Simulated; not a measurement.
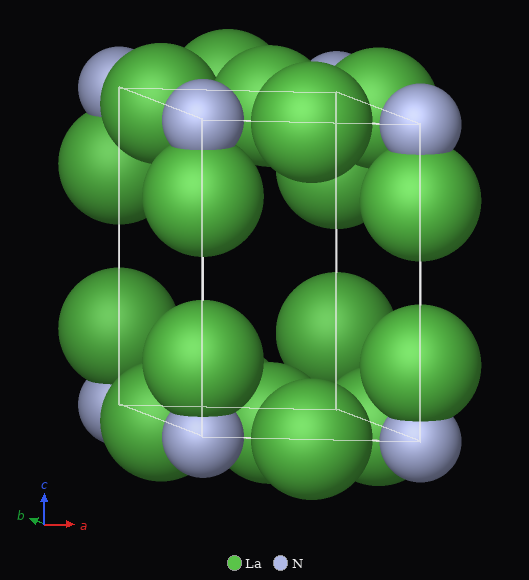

Space-filling drawing of the structure, looking slightly off an axis. The frame is the conventional unit cell; atoms at its boundary are shown with their periodic copies. Cell: a = 6.20 Å, b = 6.20 Å, c = 9.08 Å, α = 90.00°, β = 90.00°, γ = 120.00°.

The structure comes from a random cell made by a generator, so it need not be a real form of the compound. Earlier steps of the study may have refined or changed the cell and positions. The program was used for an electronic-structure calculation on it.

### What is this?

Formula: La5N. Space group: P6/mmm (No. 191). Lattice: primitive hexagonal. The cell has 6 atoms, namely 5 La, 1 N. N bonds to eight La at about 2.2 to 3.1 Å. La takes two kinds of site: 3f with two N in a linear arrangement at about 3.1 Å; 2e with one N at about 2.2 Å.

Results below were computed with an electronic-structure code, DFT PBE, scalar-relativistic, plane waves, PAW; the settings were a basis cut at 420 eV, a 6×6×4 grid in reciprocal space, Gaussian smearing of 0.1 eV, no spin polarisation.

### Does it come out as a metal, or with a gap?

A metal: bands cross the Fermi level.

### List the Bader charges.

La +0.02 to +0.77 e; N -1.60 e.

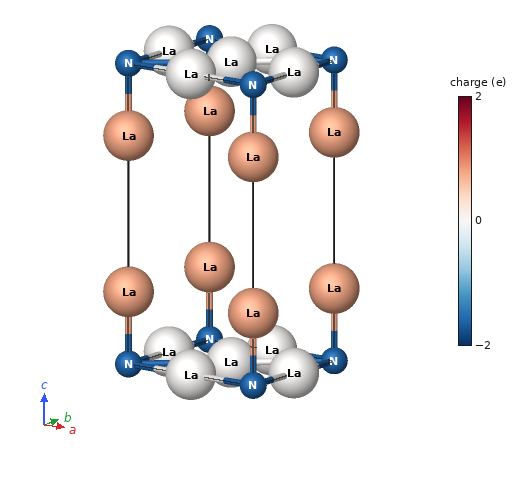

The atoms coloured by those charges. The run's cell of 6 atoms is drawn.

### Does the calculation find this structure at rest?

Yes. The largest force is 0.01 eV/Å. The pressure is 0.0 GPa, close to zero.

Time and hardware: the PBE single point behind this (6 atoms in its input) took 2.3 min of wall time on one thread of Arm Neoverse V1, with a peak memory of 1.1 GiB. Launch command: `dft run input.yaml --threads 1 --pin off --max-ram 2560MiB --backend cpu --events-out ev --progress --plain --runs-dir out`. The host was shared, so the time is rough. The program was a development build.
